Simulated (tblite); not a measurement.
Frequency calculation of C5H12BrO3Si (charge −1)

- system: C5H12BrO3Si, charge −1
- method: GFN2-xTB harmonic vibrations, gas phase (tblite 0.8.0)

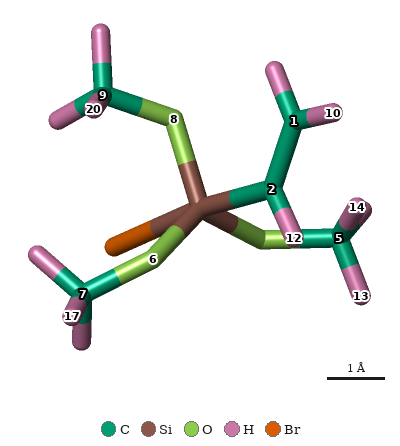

**Figure 1.** The structure (stick view, seen at a tilt; atoms are numbered from 1 in the order of the input).

The input
```
{"job": {"kind": "ir", "xc": "GFN2-xTB", "basis": "xTB"}, "charge": -1, "multiplicity": 1}
C      0.584604     0.334358     2.368887
C      0.752207    -0.383109     1.271613
Si     0.149117     0.102906    -0.521466
O      1.631028     0.457972    -1.186731
C      2.820814     0.553708    -0.502366
O     -0.636370    -1.369784    -0.523713
C     -1.530536    -1.962015    -1.402957
O     -0.741988     1.441248    -0.070572
C     -2.120731     1.403180    -0.071954
H      0.907914     0.015178     3.356968
H      0.112063     1.304421     2.328161
H      1.233248    -1.354023     1.382809
H      3.498461    -0.247336    -0.823749
H      2.666346     0.475114     0.577036
H      3.288435     1.518581    -0.726802
H     -2.403604    -1.325094    -1.582838
H     -1.865439    -2.900664    -0.948846
H     -1.067586    -2.177701    -2.370650
H     -2.514868     1.333546    -1.094726
H     -2.495064     0.543598     0.498629
H     -2.495048     2.323669     0.385675
Br    -0.472502     0.515808    -2.863308
```

The first line tells a small driver script what to run in tblite; the rest is the geometry in Å.

Run on 1 CPU thread, shared host.

Launch command:
```bash
OMP_NUM_THREADS=1 python <driver script> task.json out
```

What the program printed
```
mode    cm-1     km/mol
  1     -52.4      0.43
  2      44.0      2.09
  3      63.7      4.47
  4      73.2      1.44
  5      99.3      0.39
  6     115.4      3.31
  7     125.2      0.92
  8     144.1      0.47
  9     157.8      2.12
 10     166.4      0.07
 11     177.5      3.39
 12     203.1     11.40
 13     213.4      4.90
 14     249.9      6.52
 15     274.3     16.86
 16     309.7      6.73
 17     326.7      0.30
 18     362.1     16.83
 19     440.1    119.37
 20     515.6     10.48
 21     557.9     18.61
 22     603.6    213.10
 23     720.4    243.15
 24     747.0    268.99
 25     896.1     14.59
 26    1001.3      8.22
 27    1062.4      5.56
 28    1110.7    120.94
 29    1127.2    339.08
 30    1135.5      5.35
 31    1137.1      5.51
 32    1154.0      4.39
 33    1155.4      9.04
 34    1156.4      7.45
 35    1159.3     14.38
 36    1171.1      9.07
 37    1283.5      2.50
 38    1412.2      6.26
 39    1421.3      5.08
 40    1429.1      2.25
 41    1434.3      6.99
 42    1491.1      5.25
 43    1497.3      1.94
 44    1499.2      4.04
 45    1501.0      0.14
 46    1504.2      9.25
 47    1512.9      0.22
 48    1679.4      9.62
 49    2875.4     54.42
 50    2888.2     76.52
 51    2895.2     66.88
 52    2912.6     67.17
 53    2920.5     98.55
 54    2921.8     63.05
 55    2940.4     79.45
 56    2942.1     87.34
 57    2946.6     40.92
 58    2948.3    133.93
 59    2973.0    201.55
 60    3074.2     65.47
ZPE 436.119  H(298)-E 478.806  G(298)-E 327.120 kJ/mol  S 508.76 J/(mol K)
```

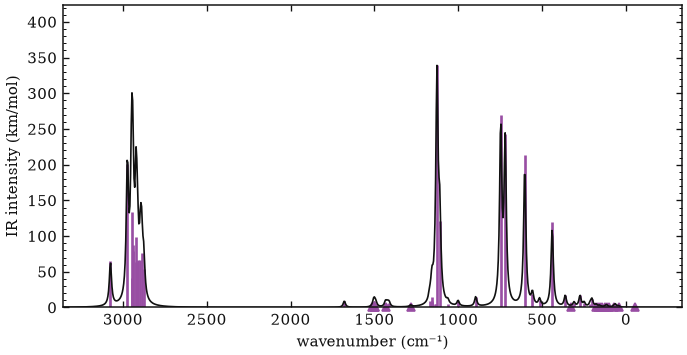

**Figure 2.** Harmonic infrared spectrum, unscaled: sticks (degenerate modes added up, dark ones marked on the axis) with a Lorentzian envelope of 16 cm⁻¹ full width, scaled to the tallest stick; imaginary modes are drawn at negative wavenumbers. 60 modes from 52i to 3074 cm⁻¹, 1 imaginary beyond 8i (52i cm⁻¹): not a clean minimum; so soft a mode can be a shallow saddle, an incomplete relaxation or noise of the force constants. The strongest line is at 1127 cm⁻¹ (339 km/mol).

Summary

```csv
quantity,value
outcome,converged
total energy,−956.7767 eV
zero-point energy,104.2350 kcal/mol
wall time,1.5 s
peak memory,0.46 GiB
```

Hardware: one thread of Intel Xeon Platinum 8488C. The machine was shared with other jobs.
